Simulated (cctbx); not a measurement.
# What bonding does to the structure factors of CsHgCl₃

CsHgCl₃ in the cubic space group Pm3̄m; a = 5.407 Å. Static structure factors of the conventional cell, from a PBE density from GPAW (a 450 eV cutoff and 4 × 4 × 4 k-points), are set against those of free spherical atoms at the same places. The geometry is the one relaxed with PBE.

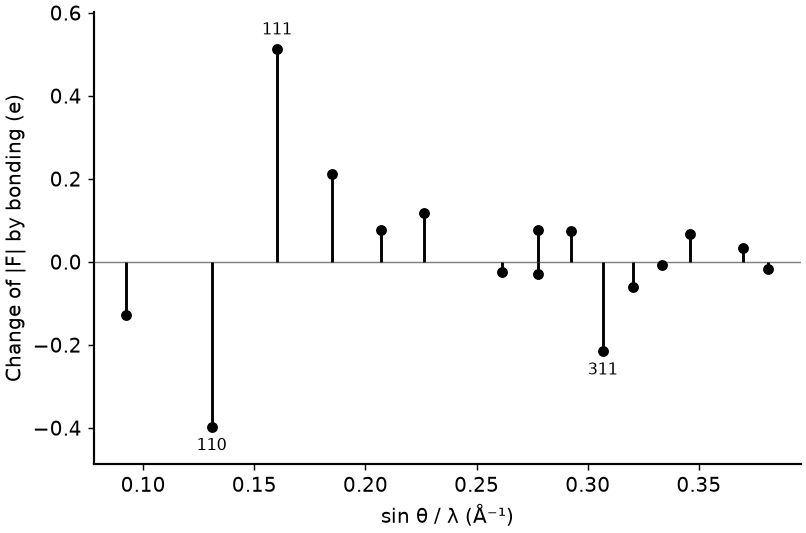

Among the reflections shown the largest change is on 111: |F| goes from 15.06 to 15.57 e, a change of +3.4 %.

| reflection | d (Å) | free atoms (e) | crystal (e) | change (e) |
| --- | --- | --- | --- | --- |
| 100 | 5.407 | 40.88 | 40.75 | −0.128 |
| 110 | 3.823 | 108.10 | 107.70 | −0.397 |
| 111 | 3.122 | 15.06 | 15.57 | 0.513 |
| 200 | 2.703 | 151.62 | 151.83 | 0.211 |
| 210 | 2.418 | 35.82 | 35.90 | 0.078 |
| 211 | 2.207 | 96.79 | 96.91 | 0.119 |
| 220 | 1.912 | 134.26 | 134.24 | −0.024 |
| 221 | 1.802 | 32.71 | 32.79 | 0.078 |

The run says nothing on whether this crystal structure is the stable one.

Values given without a source come from calculations.

Measured cost of this study's runs, whether or not they are used above (CsHgCl3), on shared hosts:

| program | run | level | atoms | k-mesh | cutoff | hardware | wall time |
| --- | --- | --- | --- | --- | --- | --- | --- |
| GPAW | SCF and density | PBE | 5 | 4×4×4 | 450 eV | 4 MPI ranks of Intel Xeon Platinum 8488C (Sapphire Rapids) | 8.3 s |
| cctbx | structure factors | – | – | – | – | 1 thread of Intel Xeon Platinum 8488C (Sapphire Rapids) | 0.27 s |

Each time is that of one step. Some steps read the files of earlier runs, which need not all be listed here.
